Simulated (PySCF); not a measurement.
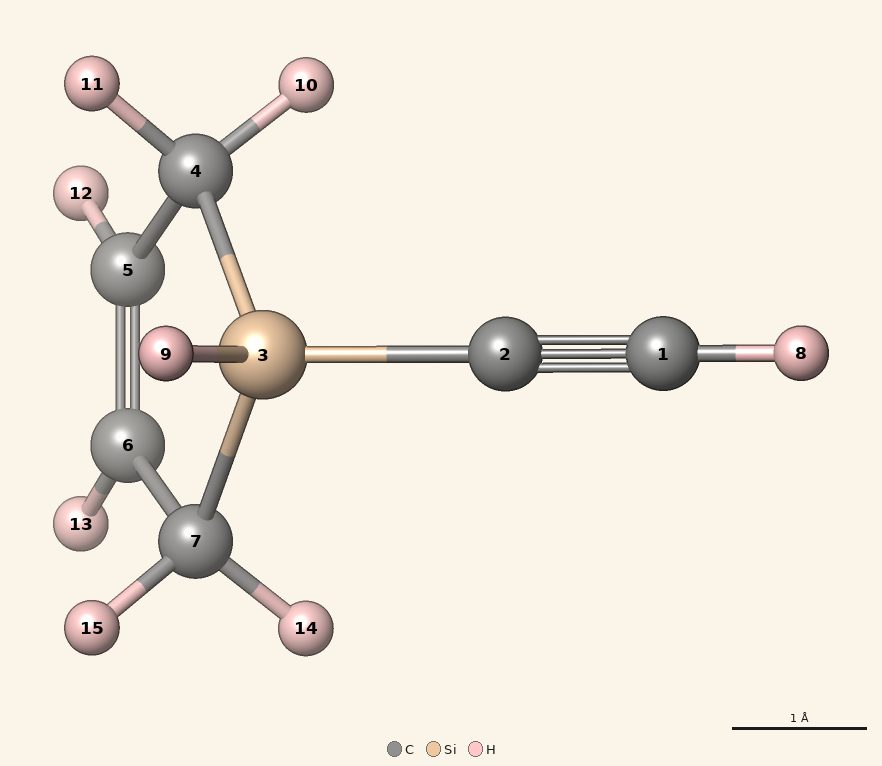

Orthographic view. Distant atoms are faded towards the background colour. The geometry was computed by an optimisation with GFN2-xTB. No frequency run is at hand to confirm it as a minimum.

Write a MOL file (V2000) with the atoms in numerical order, bonds sorted by atom number with the orders drawn, and coordinates in the frame of the picture: x right, y up, z towards the viewer, origin at the mean position.

```
C6H8Si
                    3D

 15 15  0  0  0  0  0  0  0  0999 V2000
    2.9800    0.0200    1.5600 C   0  0  0  0  0  0  0  0  0  0  0  0
    1.7900    0.0100    1.3600 C   0  0  0  0  0  0  0  0  0  0  0  0
   -0.0300    0.0100    1.0300 Si  0  0  0  0  0  4  0  0  0  0  0  0
   -0.5400    1.3900   -0.1800 C   0  0  0  0  0  0  0  0  0  0  0  0
   -1.0500    0.6500   -1.3900 C   0  0  0  0  0  0  0  0  0  0  0  0
   -1.0500   -0.6700   -1.3700 C   0  0  0  0  0  0  0  0  0  0  0  0
   -0.5400   -1.3900   -0.1600 C   0  0  0  0  0  0  0  0  0  0  0  0
    4.0200    0.0200    1.7400 H   0  0  0  0  0  0  0  0  0  0  0  0
   -0.7600    0.0200    2.3100 H   0  0  0  0  0  0  0  0  0  0  0  0
    0.3000    2.0400   -0.4700 H   0  0  0  0  0  0  0  0  0  0  0  0
   -1.3100    2.0500    0.2100 H   0  0  0  0  0  0  0  0  0  0  0  0
   -1.4000    1.2200   -2.2300 H   0  0  0  0  0  0  0  0  0  0  0  0
   -1.4000   -1.2600   -2.2100 H   0  0  0  0  0  0  0  0  0  0  0  0
    0.2900   -2.0500   -0.4300 H   0  0  0  0  0  0  0  0  0  0  0  0
   -1.3100   -2.0400    0.2400 H   0  0  0  0  0  0  0  0  0  0  0  0
  1  2  3  0
  1  8  1  0
  2  3  1  0
  3  4  1  0
  3  7  1  0
  3  9  1  0
  4  5  1  0
  4 10  1  0
  4 11  1  0
  5  6  2  0
  5 12  1  0
  6  7  1  0
  6 13  1  0
  7 14  1  0
  7 15  1  0
M  END
```

Cost: the TDDFT B3LYP/def2-SVPD run behind this (15 atoms in its input) needed 44 s of wall time on one thread of Arm Neoverse V1, with a peak memory of 0.84 GiB. The host was shared with other jobs, which can slow a run.
